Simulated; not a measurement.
Single-point calculation, with input and output: ThTeO

ThTeO (6 atoms in the cell), computed with DFT, PBE, plane waves, PAW, no spin polarisation.

The structure was built on a prototype by a generator; it need not be a known phase. Figures and captions count atoms from 1; the log counts them from 0 in places.

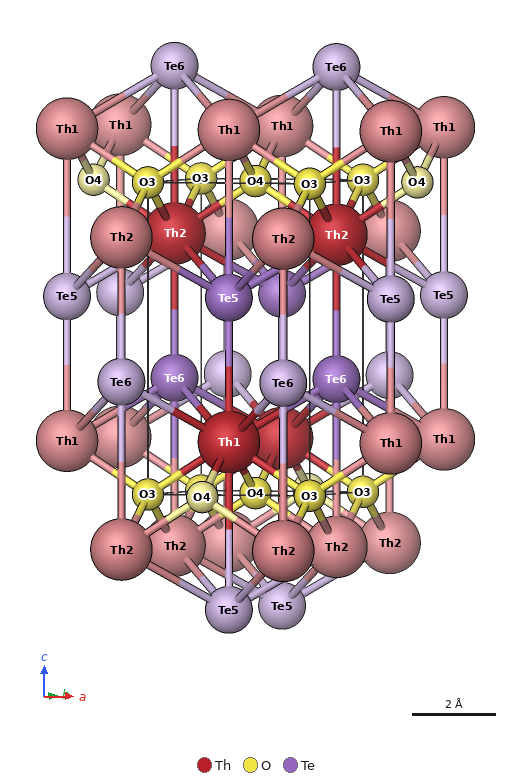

Figure 1. The structure (ball-and-stick view of the cell of the calculation, seen at an oblique angle; neighbours outside the cell are drawn fainter; atoms are numbered from 1 in the order of the input).

Input:
```yaml
crystal:
  lattice:
    - [4.118937287151, 1.175755469398e-33, 0.0]
    - [1.175755469398e-33, 4.118937287151, 0.0]
    - [0.0, 0.0, 7.545566626723]
  atoms:
    - { symbol: Th, position: [0.5, 4.868879741954e-36, 0.1700315306842] }
    - { symbol: Th, position: [-9.091580999637e-36, 0.5, 0.8299684693158] }
    - { symbol: O, position: [-7.513703305485e-38, 5.409866379949e-37, 6.289371432686e-19] }
    - { symbol: O, position: [0.5, 0.5, 6.289371432686e-19] }
    - { symbol: Te, position: [0.5, -1.262302155321e-36, 0.6326127119784] }
    - { symbol: Te, position: [1.362985779615e-35, 0.5, 0.3673872880216] }
basis:
  ecutwfc: 420
  ecutrho_ratio: 8
kpoints:
  mp_grid: { grid: [2, 2, 1] }
hamiltonian:
  xc: pbe
scf:
  occupations: { method: gaussian, width: 0.05 }
output:
  forces: true
  stress: true
```

Machine: 8 threads of Arm Neoverse V2, 24 GiB of memory available, shared host.

Launch command:
```bash
dft run input.yaml --threads 8 --pin off --max-ram 12288MiB --backend cpu --events-out ev --progress --plain --runs-dir out
```

What the program printed:
```
Engine: dft, aarch64-unknown-linux-gnu
Pseudopotentials: kind: paw
Pseudopotential: Th, paw, valence charge 12, recommended cutoff 420 eV (normal), Th.paw
Pseudopotential: O, paw, valence charge 6, recommended cutoff 420 eV (normal), O.paw
Pseudopotential: Te, paw, valence charge 16, recommended cutoff 420 eV (normal), Te.paw
Functional definition: PBE
  parameter kappa = 0.804
  parameter beta = 0.06672455060314922
  exchange = pbe_x(kappa = kappa, mu = beta*pi^2/3)
  correlation = pbe_c(beta = beta)
Crystal: 6 atoms, lattice volume = 128.015 Å³
Basis set: ecut = 420 eV, 2473 PW (Γ), exchange–correlation on 80×80×144 points (8 copies of the dense FFT grid, shifted against one another)
Bands: 40, of which v1, the nominal top of the filled ones, is band 34 counted from 1 (33 counted from 0)
Symmetry: 16 space group operations
Space group: P4/nmm (ITA 129), of the structure as read, at distance tolerance 5.0e-5 Å
k-points: 3 of 4
Non-local potential: Th, projectors of the file, l = 0: 3, l = 1: 2, l = 2: 2, l = 3: 3
Non-local potential: O, projectors of the file, l = 0: 2, l = 1: 2, l = 2: 1
Non-local potential: Te, projectors of the file, l = 0: 2, l = 1: 2, l = 2: 2, l = 3: 2
PAW form: soft (Blöchl's): semilocal exchange-correlation on the pseudo side does not see the compensation charge
PAW one-centre angular grid: Th, 590 points (default); XC on 64 Gauss nodes
PAW one-centre angular grid: O, 110 points (default); XC on 64 Gauss nodes
PAW one-centre angular grid: Te, 590 points (default); XC on 64 Gauss nodes
Initial density: superposition of atomic densities (neutral atoms: chi_scale 0, normalization atom), corrected by the library's trained network
Initial wavefunctions: pseudopotential atomic-orbital guess
Functional: x = pbe(κ = 0.804, μ = 0.2195149727645171), c = pbe(β = 0.06672455060314922)
SCF iter   1: F=—  HF=-41572.078687 eV  |F-HF|=—  |Δ(HF+E_count)|=         —  Δρ=7.62e-3  dr2=1.09e-1  ethr=1.77e-3  ⟨swp⟩=6.7  Hψ=495  notcnv=0
preconditioner: auto → Resta (q_TF=auto, 2.455 Å⁻¹)  ε∞=4.7  [insulator: Δε(μ)=0.114 eV  Ē_g=11.319 eV  σ=0.050 eV  W_gap=0.89  n_scr=36 (ndim 8)  ℏωp=21.8 eV  f_vac=0.000  D(μ)=4.26/eV (n_scr^D=36)  ε∞_Penn≈4.7]
SCF iter   2: F=—  HF=-41572.070558 eV  |F-HF|=—  |Δ(HF+E_count)|=   8.13e-3  Δρ=4.03e-3  dr2=1.03e-2  ethr=1.61e-4  ⟨swp⟩=3.0  Hψ=200  notcnv=0  defer=3
SCF iter   3: F=—  HF=-41572.072488 eV  |F-HF|=—  |Δ(HF+E_count)|=   1.93e-3  Δρ=1.99e-3  dr2=3.65e-3  ethr=1.52e-5  ⟨swp⟩=2.0  Hψ=148  notcnv=0  defer=1
automatic band count: iteration 3 solves 39 bands in place of 40: the levels show a gap, and the empty bands left out lie too high to hold charge; the band table lists the bands solved (type scf.n_extra_bands for more)
SCF iter   4: F=—  HF=-41572.073815 eV  |F-HF|=—  |Δ(HF+E_count)|=   1.33e-3  Δρ=9.48e-4  dr2=1.55e-3  ethr=5.37e-6  ⟨swp⟩=2.0  Hψ=185  notcnv=0  defer=1
SCF iter   5: F=—  HF=-41572.073654 eV  |F-HF|=—  |Δ(HF+E_count)|=   1.61e-4  Δρ=2.01e-4  dr2=3.50e-5  ethr=2.28e-6  ⟨swp⟩=2.0  Hψ=151  notcnv=0  defer=1
SCF iter   6: F=—  HF=-41572.073599 eV  |F-HF|=—  |Δ(HF+E_count)|=   5.49e-5  Δρ=4.55e-5  dr2=2.32e-6  ethr=5.15e-8  ⟨swp⟩=2.0  Hψ=193  notcnv=0  defer=1
SCF iter   7: F=—  HF=-41572.073599 eV  |F-HF|=—  |Δ(HF+E_count)|=   3.09e-7  Δρ=1.68e-5  dr2=4.23e-7  ethr=3.41e-9  ⟨swp⟩=2.0  Hψ=215  notcnv=0  defer=1
SCF iter   8: F=-41572.073600 eV  HF=-41572.073600 eV  |F-HF|=6.69e-9  |Δ(HF+E_count)|=   7.99e-8  Δρ=3.34e-6  dr2=1.36e-8  ethr=1.88e-10  ⟨swp⟩=5.0  Hψ=470  notcnv=0
SCF 1 converged in 8 iterations: F = -41572.073600 eV  dr2 = 1.36e-8
  greatest PAW one-centre occupation: 0.998 electrons in one spin orbital (limit 2), on the Te atom at site 5 (counted from 0), in its partial waves of l = 2
```

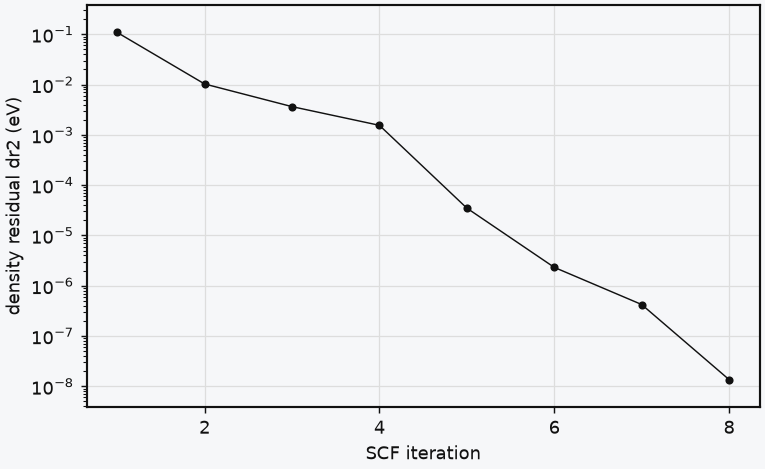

Figure 2. Convergence of the self-consistent field: density residual dr2 against the SCF iteration. The residual falls at every step.

```
SCF converged after 8 iterations
Free energy (F): -41572.073600 eV
Harris-Foulkes:  -41572.073600 eV  (|F-HF|=6.69e-9)
Internal energy: -41572.063090 eV  (E = F + TS)
E sigma→0 (E₀):  -41572.068345 eV
Entropy (-TS):   -0.010510 eV (-1.752 meV/atom)
Fermi energy:    14.179938 eV
--- Per-component energies (eV) ---
  E_band       = -349.667358
  E_kinetic    = 1171.370855
  E_local      = -3321.271723  (includes V_loc(G=0)·N_el)
  E_nonlocal   = -204.884924
  E_hartree    = 1845.159052
  E_xc         = -1178.500467
  E_vxc        = -757.757401  (∫ρ·V_xc dr)
  E_paw        = -33739.999093  (= ΣΔE_a)
  E_vpaw       = -927.439734  (= ΣTr[D̂ρ^β])
  E_aug_tail   = 0.000322  (compensation charges beyond the density's cutoff)
  E_ewald      = -6143.937111
  E_smearing   = -0.010510  (= −TS)
  E_closure    = 0.000000  (closes the sum)
  Σ components = -41572.073600   (vs F -41572.073600, Δ=0.00e0)
--- Forces (eV/Å), atoms counted from 1 ---
  atom   1  Th     0.00000000     0.00000000     0.60579135
  atom   2  Th     0.00000000     0.00000000    -0.60579135
  atom   3  O      0.00000000    -0.00000000    -0.00000000
  atom   4  O      0.00000000    -0.00000000     0.00000000
  atom   5  Te    -0.00000000     0.00000000    -0.05245384
  atom   6  Te    -0.00000000     0.00000000     0.05245384
  max |Σ_I F_I| component: 2.09e-24 eV/Å
--- Stress (GPa, compression-positive) ---
        2.877138      -0.000000       0.000000
       -0.000000       2.877138      -0.000000
        0.000000      -0.000000       6.162023
  P = ⅓ Tr σ = 3.9721 GPa (39.721 kbar)
```

Summary:

```csv
quantity,value
outcome,converged
space group (tolerance 0.01 Å),P4/nmm (129)
electrons treated,68
free energy,−41572.0736 eV
Fermi energy,14.180 eV
pressure,3.97 GPa
largest force (length of the vector),0.606 eV/Å
peak memory,0.47 GiB
```

Remarks:

Settings chosen away from the usual ones: basis.ecutrho_ratio = 8, kpoints.mp_grid.grid = [2, 2, 1]. These settings are looser than, or depart from, a standard set-up, so the numbers are not reference values for this system. Spin–orbit coupling is left out, which matters for Th.

The run behind this (6 atoms in its input) needed 0.43 s of wall time on 8 threads of Arm Neoverse V2. The machine was shared, and the program was a development build.
